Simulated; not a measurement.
# Simulated STM of Ta(100)-c(2x2)-In, hollow site

Aim: Tersoff-Hamann images and vacuum spectra of Ta(100)-c(2x2)-In, hollow site.

Method: plane-wave DFT, PBE, built-in PAW, in the first sound run; inputs show where later runs differ.

### 1. The structure

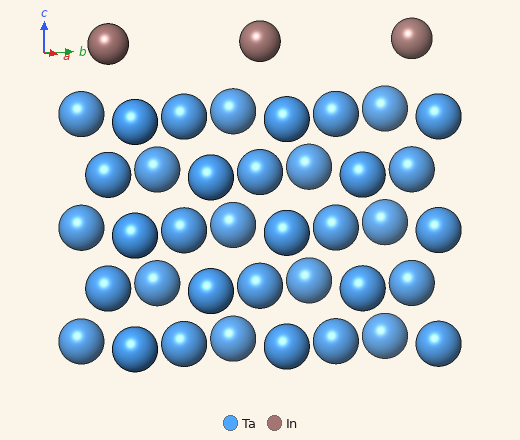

The cell as given, from the side, with the c axis up (tantalum blue, indium brown). 1×2×1 cells are drawn. Some periodic images of atoms are drawn too.

The cell holds 11 atoms: 10 Ta and 1 In. Its edges and angles: a = 4.681 Å, b = 4.681 Å, c = 25.775 Å, α = 90.0°, β = 90.0°, γ = 90.0°. Vacuum lies along c.

Structure file:

```cif
data_structure
_symmetry_space_group_name_H-M 'P 1'
_symmetry_Int_Tables_number 1
_cell_length_a 4.6810
_cell_length_b 4.6810
_cell_length_c 25.7754
_cell_angle_alpha 90.000
_cell_angle_beta 90.000
_cell_angle_gamma 90.000
_cell_volume 564.80
loop_
_atom_site_label
_atom_site_type_symbol
_atom_site_fract_x
_atom_site_fract_y
_atom_site_fract_z
_atom_site_occupancy
Ta1 Ta 0.00000 0.00000 0.32977 1
Ta2 Ta 0.50000 0.50000 0.32977 1
Ta3 Ta 0.00000 0.50000 0.39398 1
Ta4 Ta 0.50000 0.00000 0.39398 1
Ta5 Ta 0.00000 0.00000 0.45819 1
Ta6 Ta 0.50000 0.50000 0.45819 1
Ta7 Ta 0.00000 0.50000 0.52240 1
Ta8 Ta 0.50000 0.00000 0.52240 1
Ta9 Ta 0.00000 0.00000 0.58661 1
Ta10 Ta 0.50000 0.50000 0.58661 1
In11 In 0.50000 0.00000 0.67023 1
```

### 2. Relaxing the slab

The structure is relaxed first, because levels and dipoles at a surface follow the positions of the outer atoms.

input.yaml

```yaml
crystal:
  lattice:
    - [4.6810468915, 0.0, 0.0]
    - [0.0, 4.6810468915, 0.0]
    - [0.0, 0.0, 25.7753946274]
  atoms:
    - { symbol: Ta, position: [0.0, 0.0, 0.3297718667] }
    - { symbol: Ta, position: [0.5, 0.5, 0.3297718667] }
    - { symbol: Ta, position: [0.0, 0.5, 0.3939803889] }
    - { symbol: Ta, position: [0.5, 0.0, 0.3939803889] }
    - { symbol: Ta, position: [0.0, 0.0, 0.4581889112] }
    - { symbol: Ta, position: [0.5, 0.5, 0.4581889112] }
    - { symbol: Ta, position: [0.0, 0.5, 0.5223974335] }
    - { symbol: Ta, position: [0.5, 0.0, 0.5223974335] }
    - { symbol: Ta, position: [0.0, 0.0, 0.5866059557] }
    - { symbol: Ta, position: [0.5, 0.5, 0.5866059557] }
    - { symbol: In, position: [0.5, 0.0, 0.6702281333] }
kpoints:
  mp_grid: { grid: [6, 6, 1] }
hamiltonian:
  xc: pbe
scf:
  occupations: { method: fermi_dirac, width: 0.1 }
  convergence: { dr2_threshold: 1.0e-08 }
efield:
  axis: 3
  dipole_correction: true
  ramp_position: 0.97
  ramp_width: 0.06
relax:
  f_tol: 0.015
  max_steps: 90
  constraints: [{ sites: [0, 1, 2, 3] }]
output:
  write_potential: true
  write_density: true
  volumetric_format: npy
```

Command:

```console
dft run input.yaml --threads 4 --pin off --max-ram 6144MiB --backend cpu --events-out ev --progress --plain --runs-dir out
```

Numbers of over 12 decimals in the logs are rounded to 6 here.

Log:

```text
Engine: dft, aarch64-unknown-linux-gnu
Pseudopotentials: kind: paw
Pseudopotential: Ta, paw, valence charge 13, recommended cutoff 420 eV (normal), Ta.paw
Pseudopotential: In, paw, valence charge 13, recommended cutoff 420 eV (normal), In.paw
Functional definition: PBE
  parameter kappa = 0.804
  parameter beta = 0.066725
  exchange = pbe_x(kappa = kappa, mu = beta*pi^2/3)
  correlation = pbe_c(beta = beta)
Crystal: 11 atoms, lattice volume = 564.796 Å³
Basis set: ecut = 420 eV, 11039 PW (Γ), exchange–correlation on 64×64×360 points (8 copies of the dense FFT grid, shifted against one another)
Bands: 86, of which v1, the nominal top of the filled ones, is band 72 counted from 1 (71 counted from 0)
Symmetry: 8 space group operations
Space group: P4mm (ITA 99), of the structure as read, at distance tolerance 8.3e-5 Å
k-points: 10 of 36
Non-local potential: Ta, projectors of the file, l = 0: 3, l = 1: 2, l = 2: 2, l = 3: 1
Non-local potential: In, projectors of the file, l = 0: 2, l = 1: 2, l = 2: 2, l = 3: 2
PAW form: soft (Blöchl's): semilocal exchange-correlation on the pseudo side does not see the compensation charge
PAW one-centre angular grid: Ta, 590 points (default); XC on 64 Gauss nodes
PAW one-centre angular grid: In, 590 points (default); XC on 64 Gauss nodes
Initial density: superposition of atomic densities (neutral atoms: chi_scale 0, normalization atom), corrected by the library's trained network
Initial wavefunctions: pseudopotential atomic-orbital guess
Functional: x = pbe(κ = 0.804, μ = 0.219515), c = pbe(β = 0.066725)
SCF iter   1: F=—  HF=-104913.753779 eV  |F-HF|=—  |Δ(HF+E_count)|=         —  Δρ=7.36e-3  dr2=5.96e0  ethr=1.77e-3  p=0.017 e·Å  D=5.30e-3 V/Å  ΔV_dip=-0.14 eV  dr2_dipole=1.14e0  V_vac-E_F(+/−)=4.04/4.18 eV  ⟨swp⟩=11.0  Hψ=4078  notcnv=0  defer=1
efield: sawtooth ramp at fractional position 0.9700 (set: `efield.ramp_position`, or a place that a band, a saddle search or an elastic batch's reference lends), width 0.0600; the density the first Hamiltonian is built on has a dipole p = 0.017 e·Å; the dipole correction subtracts the counter field D = 5.30e-3 V/Å, which shifts the + side's vacuum level by -0.14 eV against the − side's; the planar-averaged density in the ramp window peaks in size at 4.6e-5 e/Å³
preconditioner: auto → LDOS  [metal: Δε(μ)=0.058 eV  Ē_g=5.363 eV  σ=0.100 eV  W_gap=0.14  n_scr=104 (ndim 8)  ℏωp=12.4 eV  f_vac=0.534  D(μ)=13.08/eV (n_scr^D=96)  β→1.0]
SCF iter   2: F=—  HF=-104913.607640 eV  |F-HF|=—  |Δ(HF+E_count)|=   1.46e-1  Δρ=3.69e-3  dr2=1.04e0  ethr=1.77e-3  p=-0.035 e·Å  D=-1.13e-2 V/Å  ΔV_dip=0.29 eV  dr2_dipole=2.74e-1  V_vac-E_F(+/−)=4.12/3.83 eV  ⟨swp⟩=3.4  Hψ=1197  notcnv=0
SCF iter   3: F=—  HF=-104913.573457 eV  |F-HF|=—  |Δ(HF+E_count)|=   3.42e-2  Δρ=7.87e-4  dr2=3.95e-2  ethr=7.27e-4  p=-0.015 e·Å  D=-4.69e-3 V/Å  ΔV_dip=0.12 eV  dr2_dipole=4.24e-3  V_vac-E_F(+/−)=4.09/3.97 eV  ⟨swp⟩=2.1  Hψ=1033  notcnv=0
SCF iter   4: F=—  HF=-104913.573604 eV  |F-HF|=—  |Δ(HF+E_count)|=   1.47e-4  Δρ=2.18e-4  dr2=1.23e-3  ethr=2.76e-5  p=-0.014 e·Å  D=-4.53e-3 V/Å  ΔV_dip=0.12 eV  dr2_dipole=3.26e-4  V_vac-E_F(+/−)=4.08/3.97 eV  ⟨swp⟩=1.8  Hψ=1010  notcnv=0
SCF iter   5: F=—  HF=-104913.573683 eV  |F-HF|=—  |Δ(HF+E_count)|=   7.90e-5  Δρ=9.38e-5  dr2=1.48e-4  ethr=8.61e-7  p=-0.012 e·Å  D=-3.84e-3 V/Å  ΔV_dip=0.10 eV  dr2_dipole=1.06e-6  V_vac-E_F(+/−)=4.08/3.98 eV  ⟨swp⟩=2.6  Hψ=1351  notcnv=0
SCF iter   6: F=—  HF=-104913.573668 eV  |F-HF|=—  |Δ(HF+E_count)|=   1.53e-5  Δρ=3.02e-5  dr2=1.46e-5  ethr=1.03e-7  p=-0.012 e·Å  D=-3.76e-3 V/Å  ΔV_dip=0.10 eV  dr2_dipole=1.17e-6  V_vac-E_F(+/−)=4.08/3.98 eV  ⟨swp⟩=2.1  Hψ=1278  notcnv=0
SCF iter   7: F=—  HF=-104913.573823 eV  |F-HF|=—  |Δ(HF+E_count)|=   1.55e-4  Δρ=1.17e-5  dr2=3.17e-6  ethr=1.02e-8  p=-0.011 e·Å  D=-3.68e-3 V/Å  ΔV_dip=0.09 eV  dr2_dipole=1.89e-7  V_vac-E_F(+/−)=4.08/3.98 eV  ⟨swp⟩=2.1  Hψ=1166  notcnv=0
SCF iter   8: F=—  HF=-104913.574094 eV  |F-HF|=—  |Δ(HF+E_count)|=   2.71e-4  Δρ=3.49e-6  dr2=1.54e-7  ethr=2.22e-9  p=-0.011 e·Å  D=-3.67e-3 V/Å  ΔV_dip=0.09 eV  dr2_dipole=3.31e-9  V_vac-E_F(+/−)=4.08/3.98 eV  ⟨swp⟩=2.0  Hψ=1086  notcnv=0
SCF iter   9: F=—  HF=-104913.574094 eV  |F-HF|=—  |Δ(HF+E_count)|=   9.67e-8  Δρ=1.11e-6  dr2=1.91e-8  ethr=1.08e-10  p=-0.011 e·Å  D=-3.67e-3 V/Å  ΔV_dip=0.09 eV  dr2_dipole=2.17e-16  V_vac-E_F(+/−)=4.08/3.98 eV  ⟨swp⟩=3.3  Hψ=1660  notcnv=0
SCF iter  10: F=-104913.574094 eV  HF=-104913.574094 eV  |F-HF|=1.37e-9  |Δ(HF+E_count)|=   1.95e-8  Δρ=4.67e-7  dr2=2.61e-9  ethr=6.99e-12  p=-0.011 e·Å  D=-3.68e-3 V/Å  ΔV_dip=0.09 eV  dr2_dipole=5.13e-11  V_vac-E_F(+/−)=4.08/3.98 eV  ⟨swp⟩=10.9  Hψ=6152  notcnv=0
SCF 1 converged in 10 iterations: F = -104913.574094 eV  dr2 = 2.61e-9
  greatest PAW one-centre occupation: 0.999 electrons in one spin orbital (limit 2), on the Ta atom at site 6 (counted from 0), in its partial waves of l = 0
relax step   1: F+E_penalty+E_count = -104913.57409379 eV  Δ(F+E_penalty+E_count) = +0.000e0 eV  max|allowed force component| = 1.104e0 eV/Å  Δτ_max = 0.0000 Å  (10 SCF iters, accepted)
Initial density: handed on by an earlier stage of this run
Initial wavefunctions: those handed on with the density
SCF iter   1: F=—  HF=-104914.084733 eV  |F-HF|=—  |Δ(HF+E_count)|=         —  Δρ=1.14e-2  dr2=1.08e1  ethr=3.10e-3  p=-0.011 e·Å  D=-3.68e-3 V/Å  ΔV_dip=0.09 eV  dr2_dipole=2.49e0  V_vac-E_F(+/−)=4.16/4.06 eV  ⟨swp⟩=7.0  Hψ=2264  notcnv=0
efield: sawtooth ramp at fractional position 0.9700 (set: `efield.ramp_position`, or a place that a band, a saddle search or an elastic batch's reference lends), width 0.0600; the density the first Hamiltonian is built on has a dipole p = -0.011 e·Å; the dipole correction subtracts the counter field D = -3.68e-3 V/Å, which shifts the + side's vacuum level by +0.09 eV against the − side's; the planar-averaged density in the ramp window peaks in size at 4.9e-6 e/Å³
preconditioner: auto → LDOS  [metal: Δε(μ)=0.008 eV  Ē_g=5.374 eV  σ=0.100 eV  W_gap=0.02  n_scr=104 (ndim 8)  ℏωp=12.4 eV  f_vac=0.539  D(μ)=12.97/eV (n_scr^D=96)  β→1.0]
SCF iter   2: F=—  HF=-104913.755089 eV  |F-HF|=—  |Δ(HF+E_count)|=   3.30e-1  Δρ=3.46e-3  dr2=2.66e-1  ethr=3.10e-3  p=-0.024 e·Å  D=-7.78e-3 V/Å  ΔV_dip=0.20 eV  dr2_dipole=7.59e-3  V_vac-E_F(+/−)=4.21/4.00 eV  ⟨swp⟩=3.2  Hψ=1158  notcnv=0
[...]
SCF iter   9: F=—  HF=-104913.857326 eV  |F-HF|=—  |Δ(HF+E_count)|=   9.35e-8  Δρ=1.18e-6  dr2=2.23e-8  ethr=6.99e-12  p=-0.037 e·Å  D=-1.18e-2 V/Å  ΔV_dip=0.31 eV  dr2_dipole=1.26e-9  V_vac-E_F(+/−)=4.29/3.98 eV  ⟨swp⟩=11.9  Hψ=6860  notcnv=0
SCF iter  10: F=-104913.857326 eV  HF=-104913.857326 eV  |F-HF|=3.03e-9  |Δ(HF+E_count)|=   1.38e-8  Δρ=3.91e-7  dr2=1.99e-9  ethr=6.99e-12  p=-0.037 e·Å  D=-1.18e-2 V/Å  ΔV_dip=0.31 eV  dr2_dipole=7.58e-11  V_vac-E_F(+/−)=4.29/3.98 eV  ⟨swp⟩=10.1  Hψ=6003  notcnv=0
SCF 3 converged in 10 iterations: F = -104913.857326 eV  dr2 = 1.99e-9
relax step   3: F+E_penalty+E_count = -104913.85732563 eV  Δ(F+E_penalty+E_count) = -1.212e-1 eV  max|allowed force component| = 2.205e-1 eV/Å  Δτ_max = 0.1940 Å  (10 SCF iters, accepted)
[...]
relax step   4: F+E_penalty+E_count = -104913.86721133 eV  Δ(F+E_penalty+E_count) = -9.886e-3 eV  max|allowed force component| = 8.542e-2 eV/Å  Δτ_max = 0.0520 Å  (9 SCF iters, accepted)
SCF iter   1: F=—  HF=-104913.868975 eV  |F-HF|=—  |Δ(HF+E_count)|=         —  Δρ=6.07e-4  dr2=3.70e-2  ethr=2.20e-4  p=-0.044 e·Å  D=-1.40e-2 V/Å  ΔV_dip=0.36 eV  dr2_dipole=1.29e-2  V_vac-E_F(+/−)=4.34/3.98 eV  ⟨swp⟩=2.0  Hψ=1266  notcnv=0
efield: sawtooth ramp at fractional position 0.9700 (set: `efield.ramp_position`, or a place that a band, a saddle search or an elastic batch's reference lends), width 0.0600; the density the first Hamiltonian is built on has a dipole p = -0.044 e·Å; the dipole correction subtracts the counter field D = -1.40e-2 V/Å, which shifts the + side's vacuum level by +0.36 eV against the − side's; the planar-averaged density in the ramp window peaks in size at 4.6e-6 e/Å³
preconditioner: auto → LDOS  [metal: Δε(μ)=0.014 eV  Ē_g=5.384 eV  σ=0.100 eV  W_gap=0.04  n_scr=104 (ndim 8)  ℏωp=12.4 eV  f_vac=0.547  D(μ)=13.34/eV (n_scr^D=96)  β→1.0]
SCF iter   2: F=—  HF=-104913.868075 eV  |F-HF|=—  |Δ(HF+E_count)|=   9.00e-4  Δρ=2.43e-4  dr2=5.58e-4  ethr=2.58e-5  p=-0.042 e·Å  D=-1.35e-2 V/Å  ΔV_dip=0.35 eV  dr2_dipole=4.53e-5  V_vac-E_F(+/−)=4.33/3.98 eV  ⟨swp⟩=1.5  Hψ=995  notcnv=0
SCF iter   3: F=—  HF=-104913.868069 eV  |F-HF|=—  |Δ(HF+E_count)|=   6.03e-6  Δρ=1.80e-4  dr2=4.22e-4  ethr=3.90e-7  p=-0.041 e·Å  D=-1.33e-2 V/Å  ΔV_dip=0.34 eV  dr2_dipole=1.73e-5  V_vac-E_F(+/−)=4.33/3.98 eV  ⟨swp⟩=3.0  Hψ=1758  notcnv=0
SCF iter   4: F=—  HF=-104913.867978 eV  |F-HF|=—  |Δ(HF+E_count)|=   9.15e-5  Δρ=3.28e-5  dr2=1.83e-5  ethr=2.95e-7  p=-0.042 e·Å  D=-1.34e-2 V/Å  ΔV_dip=0.35 eV  dr2_dipole=2.46e-6  V_vac-E_F(+/−)=4.33/3.98 eV  ⟨swp⟩=2.0  Hψ=1323  notcnv=0
SCF iter   5: F=—  HF=-104913.868122 eV  |F-HF|=—  |Δ(HF+E_count)|=   1.44e-4  Δρ=1.25e-5  dr2=1.40e-6  ethr=1.28e-8  p=-0.042 e·Å  D=-1.34e-2 V/Å  ΔV_dip=0.35 eV  dr2_dipole=8.28e-8  V_vac-E_F(+/−)=4.33/3.98 eV  ⟨swp⟩=2.6  Hψ=1305  notcnv=0
SCF iter   6: F=—  HF=-104913.868404 eV  |F-HF|=—  |Δ(HF+E_count)|=   2.82e-4  Δρ=5.10e-6  dr2=3.14e-7  ethr=9.81e-10  p=-0.042 e·Å  D=-1.34e-2 V/Å  ΔV_dip=0.35 eV  dr2_dipole=4.10e-10  V_vac-E_F(+/−)=4.33/3.98 eV  ⟨swp⟩=2.9  Hψ=1622  notcnv=0
SCF iter   7: F=—  HF=-104913.868404 eV  |F-HF|=—  |Δ(HF+E_count)|=   2.56e-7  Δρ=1.55e-6  dr2=1.76e-8  ethr=2.19e-10  p=-0.042 e·Å  D=-1.34e-2 V/Å  ΔV_dip=0.35 eV  dr2_dipole=2.65e-11  V_vac-E_F(+/−)=4.33/3.98 eV  ⟨swp⟩=2.2  Hψ=1203  notcnv=0
SCF iter   8: F=-104913.868404 eV  HF=-104913.868404 eV  |F-HF|=1.47e-8  |Δ(HF+E_count)|=   5.19e-8  Δρ=5.11e-7  dr2=2.08e-9  ethr=6.99e-12  p=-0.042 e·Å  D=-1.34e-2 V/Å  ΔV_dip=0.35 eV  dr2_dipole=6.42e-11  V_vac-E_F(+/−)=4.33/3.98 eV  ⟨swp⟩=11.0  Hψ=6330  notcnv=0
SCF 5 converged in 8 iterations: F = -104913.868404 eV  dr2 = 2.08e-9
relax step   5: F+E_penalty+E_count = -104913.86840384 eV  Δ(F+E_penalty+E_count) = -1.193e-3 eV  max|allowed force component| = 1.311e-2 eV/Å  Δτ_max = 0.0149 Å  (8 SCF iters, accepted)
NSCF: frozen V_eff on 10 k-points
the band table was solved once a step of the walk had ended and its energy, with any forces and stress, was formed, with the checks that follow a solve (4064 applications of the Hamiltonian). They found nothing against the state; the energy, forces and stress were not computed again (output.eigenvalues in the input reference)
WARN: The input density's exchange-correlation potential varies sharply where the density is thin. Do not read a vacuum level from v_tot or v_xc, or from such a field of the output density. On a cell that repeats whose density bears no net charge and no dipole along the vacuum's axis use v_es (v_loc + v_h of the components); under efield.dipole_correction with no amplitude use v_es + v_field, which holds any external [...]
SCF converged after 8 iterations
Free energy (F): -104913.868404 eV
Harris-Foulkes:  -104913.868404 eV  (|F-HF|=1.47e-8)
Internal energy: -104913.432390 eV  (E = F + TS)
E sigma→0 (E₀):  -104913.650397 eV
Entropy (-TS):   -0.436014 eV (-39.638 meV/atom)
Fermi energy:    3.939286 eV
Dipole field:    D = -0.013455 V/Å  (p = -0.041997 e·Å, saw-weighted, corrected)
Work function:   Φ+ = 4.3308 eV   Φ− = 3.9840 eV
Levels:          The Fermi level and band energies are counted from a zero that moves with the ramp; work functions are not
--- Per-component energies (eV) ---
  E_band       = -3081.396277
  E_kinetic    = 3883.190013
  E_local      = -156222.089941  (includes V_loc(G=0)·N_el)
  E_nonlocal   = 512.887292
  E_hartree    = 76148.633100
  E_xc         = -2389.650952
  E_vxc        = -2125.790084  (∫ρ·V_xc dr)
  E_paw        = -88116.422156  (= ΣΔE_a)
  E_vpaw       = -1425.655859  (= ΣTr[D̂ρ^β])
  E_aug_tail   = 0.001489  (compensation charges beyond the density's cutoff)
  E_efield     = 0.000283  (sawtooth field / dipole correction)
  E_vefield    = -1.214100  (∫n·V_field dr)
  E_ewald      = 61270.018483
  E_smearing   = -0.436014  (= −TS)
  E_closure    = 0.000000  (closes the sum)
  Σ components = -104913.868404   (vs F -104913.868404, Δ=0.00e0)
--- Forces (eV/Å), atoms counted from 1 ---
  atom   1  Ta     0.00000000     0.00000000     1.33885675
  atom   2  Ta     0.00000000     0.00000000     1.33885675
  atom   3  Ta     0.00000000     0.00000000    -1.29278091
  atom   4  Ta     0.00000000     0.00000000    -1.39271601
  atom   5  Ta     0.00000000     0.00000000    -0.00394436
  atom   6  Ta     0.00000000     0.00000000    -0.00394436
  atom   7  Ta     0.00000000     0.00000000     0.01310687
  atom   8  Ta     0.00000000     0.00000000     0.00784032
  atom   9  Ta     0.00000000     0.00000000    -0.00419456
  atom  10  Ta     0.00000000     0.00000000    -0.00419456
  atom  11  In     0.00000000     0.00000000     0.00312554
  max |Σ_I F_I| component: 1.15e-5 eV/Å
--- Band table (eV; the first three rows and the last of 10) ---
  k-point 0: bands = [... 68 lower, 4.4195, 4.4195, 4.5719, 4.5719, 4.7033, 4.8546, 4.8546, 4.9217, ... 10 higher]
  k-point 1: bands = [... 68 lower, 4.0151, 4.0508, 4.2475, 4.3131, 4.3750, 4.4797, 4.7169, 4.8683, ... 10 higher]
  k-point 2: bands = [... 68 lower, 3.3960, 3.4982, 3.6367, 3.6798, 3.8079, 4.1986, 4.3449, 4.4973, ... 10 higher]
  k-point 9: bands = [... 68 lower, 3.6089, 3.6871, 3.6871, 3.8050, 4.4662, 4.5536, 4.5536, 4.5642, ... 10 higher]
--- Relaxed structure (5 steps of the walk, 5 accepted, 0 SCFs on fresh bases) ---
  F+E_penalty+E_count = -104913.86840384 eV   max|allowed force component| = 1.311e-2 eV/Å
  atoms:
    - { symbol: Ta, position: [0.0, 0.0, 0.3297718667] }
    - { symbol: Ta, position: [0.5, 0.5, 0.3297718667] }
    - { symbol: Ta, position: [0.0, 0.5, 0.393980] }
    - { symbol: Ta, position: [0.5, 0.0, 0.393980] }
    - { symbol: Ta, position: [0, 0.0, 0.458172] }
    - { symbol: Ta, position: [0.5, 0.5, 0.458172] }
    - { symbol: Ta, position: [0, 0.5, 0.522747] }
    - { symbol: Ta, position: [0.5, 0.0, 0.524246] }
    - { symbol: Ta, position: [0, 0.0, 0.583020] }
    - { symbol: Ta, position: [0.5, 0.5, 0.583020] }
    - { symbol: In, position: [0.5, 0.0, 0.653703] }
```

The job ended after 1.9 min (4 threads of Arm Neoverse N1, shared host; peak memory 1.4 GiB).

The steps of the relaxation:

| step | energy less that of the first step (eV) | largest force component (eV/Å) |
| --- | --- | --- |
| 1 | 0.0000 | 1.1045 |
| 2 | -0.1620 | 0.8351 |
| 3 | -0.2832 | 0.2205 |
| 4 | -0.2931 | 0.0854 |
| 5 | -0.2943 | 0.0131 |

Forces are held to the 8 operations that the run works with; a distortion that breaks them can't arise in this run.

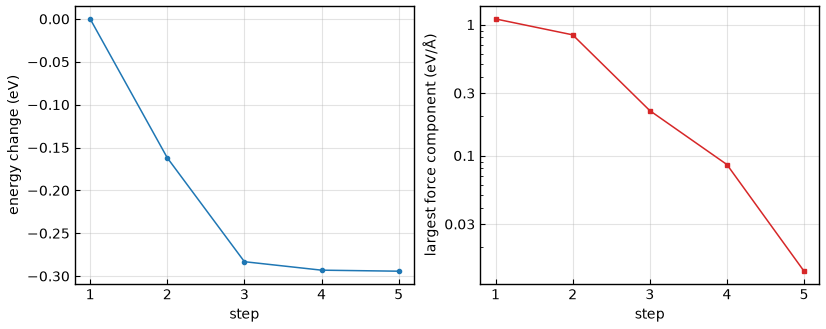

Energy and largest force along the relaxation.

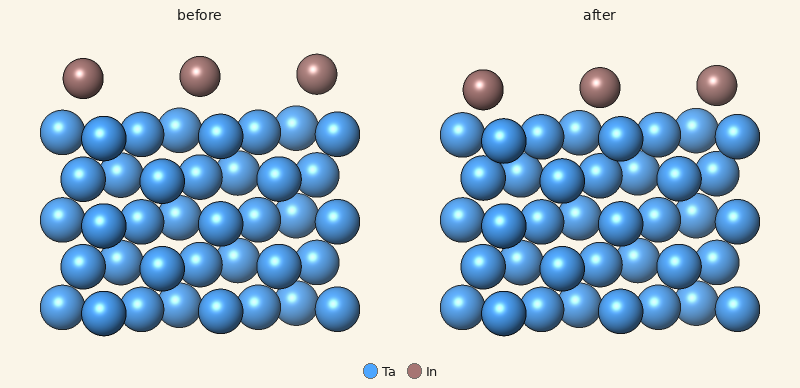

Before and after, at one scale.

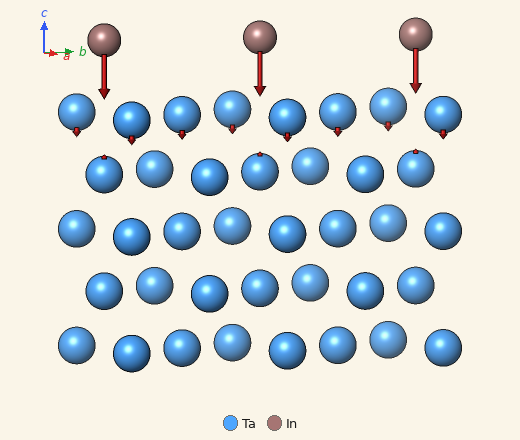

Displacements in the relaxation, exaggerated; the longest in the cell stands for 0.43 Å. 1×2×1 cells are drawn. Some periodic images of atoms are drawn too.

The atoms that moved most (Å):

| atom | dx | dy | dz | length |
| --- | --- | --- | --- | --- |
| In11 | 0.000 | 0.000 | -0.426 | 0.426 |
| Ta9 | 0.000 | 0.000 | -0.092 | 0.092 |
| Ta10 | 0.000 | 0.000 | -0.092 | 0.092 |
| Ta8 | 0.000 | 0.000 | 0.048 | 0.048 |
| Ta7 | 0.000 | 0.000 | 0.009 | 0.009 |

This step gave:

| Property | Result |
| --- | --- |
| energy at zero smearing | -104913.6504 eV |
| work function, upper face | 4.331 eV |
| work function, lower face | 3.984 eV |
| dipole along the normal | -0.04200 e·Å |
| step between the vacuum levels | 0.3468 eV |

The relaxation took 5 steps and lowered the energy by 0.29 eV; the largest force on the free atoms ends at 0.013 eV/Å.

The work function of the upper face is 4.33 eV.

[end of part 1 of 3]

[Logs are printed without paths, hosts, clocks, repeated set-up lines and the standing remarks that a program may print on its own settings, such as how far it seeks lower states.]

[Hosts, paths, dates, database ids (printed as entryN), source tags and the programs' standing remarks are cut or masked in the printed files.]
